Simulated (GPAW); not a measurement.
# Electron bands of GeSe

A single layer of GeSe with a hexagonal cell, 1.4 Å from its lowest to its highest nuclei; a = 3.545 Å in the plane. These bands were calculated in GPAW with the LDA functional (a plane-wave cutoff of 450 eV). Dots are the computed points. Zero is the top of the valence band.

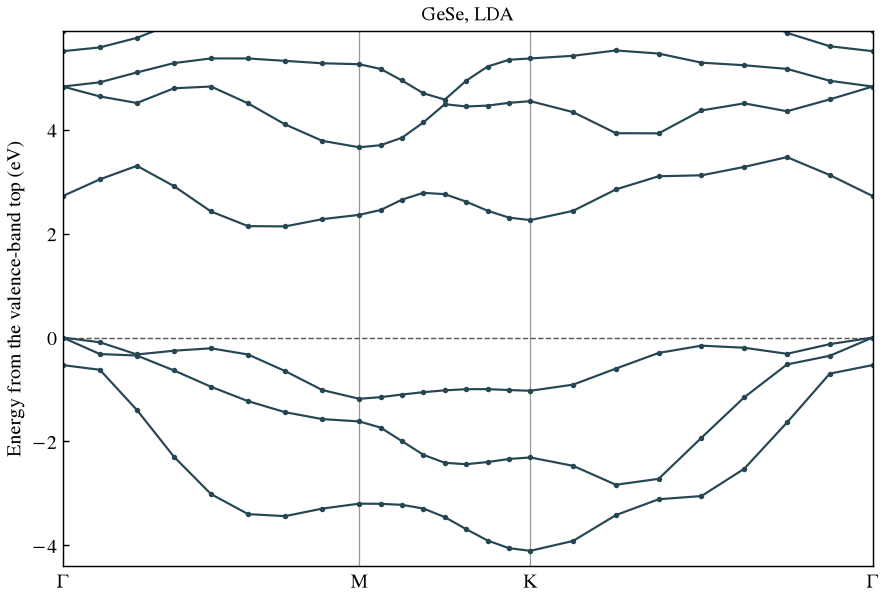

Along this path the valence-band top lies at Γ and the conduction-band bottom between M and Γ (about 25 % of the way from M). The gap between them is 2.14 eV and indirect; the smallest vertical gap is 2.47 eV, between M and Γ (about 37 % of the way from M). The uppermost set of filled bands, three in number, spans 4.1 eV on these lines. LDA as a rule gives too small a gap, so the measured one is probably larger. The run leaves out spin–orbit coupling, which splits some of these bands by up to a few tenths of an eV.

Wall times in the study that this comes from, which may hold more runs than are used here (GPAW, LDA, GeSe, 2 atoms, cutoff 450 eV), all on 4 MPI ranks of Arm Neoverse V1, shared host:

| run | k-mesh | wall time |
| --- | --- | --- |
| SCF | 12×12×1 | 6 s |
| bands | – | 6.3 s |

Each time is that of one step. Some steps read the files of earlier runs, which need not all be listed here.
